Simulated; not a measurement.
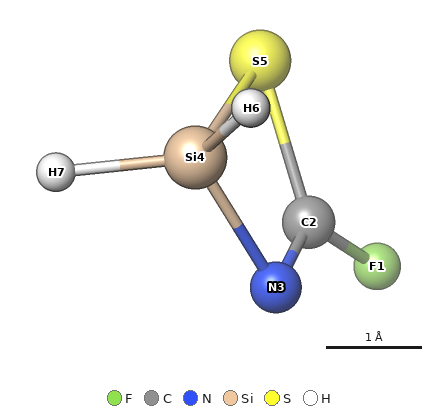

**Figure 1.** The structure as given in the input (ball-and-stick view, seen at a tilt; atoms are numbered from 1 in the order of the input). Bond lengths as drawn: C–F 1.32 Å, C–N 1.26 Å, C–S 1.78 Å, H–Si 1.48 Å, N–Si 1.75 Å and S–Si 2.17 Å.

## CH$_{2}$FNSSi: single-point calculation

The run: single-point calculation of CH$_{2}$FNSSi, SMILES FC1=N[SiH2]S1. Method and program: BLYP/cc-pVDZ, RKS.

The geometry comes from this level: PBE0-D4/def2-TZVP.

## Input
```yaml
crystal:
  periodic: [false, false, false]
  atoms:
    - {symbol: F, position_ang: [1.147800, -1.939300, 1.137100]}
    - {symbol: C, position_ang: [0.551100, -0.929900, 0.538600]}
    - {symbol: N, position_ang: [-0.672300, -0.915900, 0.221400]}
    - {symbol: Si, position_ang: [-0.525200, 0.696600, -0.454900]}
    - {symbol: S, position_ang: [1.547900, 0.494500, 0.161700]}
    - {symbol: H, position_ang: [-1.272100, 1.746800, 0.268200]}
    - {symbol: H, position_ang: [-0.716300, 0.779100, -1.917900]}
basis:
  gaussian:
    orbitals: cc-pVDZ
hamiltonian:
  xc: {name: BLYP}
accuracy: high
output: {orbitals: {seedname: orbitals}}
```

Run on 1 thread of Arm Neoverse V2, 24 GiB of memory available, shared host.

Run as:
```bash
dft run molecule.yaml --threads 1 --pin off --max-ram 2610MiB --events-out events.jsonl --progress --plain --runs-dir runs
```

## What the program printed
```
Functional definition: BLYP
  name "BLYP"
  parameter beta = 0.0042
  parameter a = 0.04918
  parameter b = 0.132
  parameter c = 0.2533
  parameter d = 0.349
  exchange = b88_x(beta = beta)
  correlation = lyp_c(a = a, b = b, c = c, d = d)
2031 factors; integrals over basis functions are off by at most 3.5e-9 eV
mean field evaluation 1: about -23979.8324 eV, gradient 6.3e1 eV
mean field evaluation 2: about -23887.4184 eV, gradient 1.5e2 eV
mean field evaluation 4: about -23987.7577 eV, gradient 1.5e1 eV
mean field evaluation 8: about -23988.2498 eV, gradient 6.3e-1 eV
mean field evaluation 16: about -23988.2445 eV, gradient 1.9e-4 eV
mean field -23988.24447549 eV, -881.5517246582 hartree, gradient 5.9e-8 eV, S^2 0.000000; 0 other end points of the search recorded, 0 dependent functions left out
reference -23988.24452384 eV, -881.5517264350 hartree; 27, 27 occupied and 61, 61 virtual orbitals, 2031 factors
Total energy: -23988.24452384 eV, -881.5517264350 hartree
```

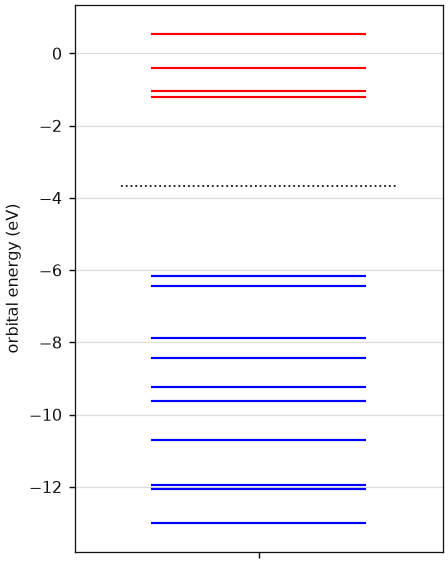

**Figure 2.** Orbital energies near the frontier; the dotted line parts filled from empty levels, and levels within 0.02 eV of each other stand side by side. Highest filled −6.16 eV, lowest empty −1.21 eV, 4.95 eV apart.

## Results in brief

| quantity | value |
| --- | --- |
| outcome | converged |
| total energy | −881.551726 hartree |
| basis functions | 88 |
| SCF solution under orbital rotations | stable |
| HOMO | −6.16 eV |
| LUMO | −1.21 eV |
| wall time | 7.8 s |
| peak memory | 0.23 GiB |
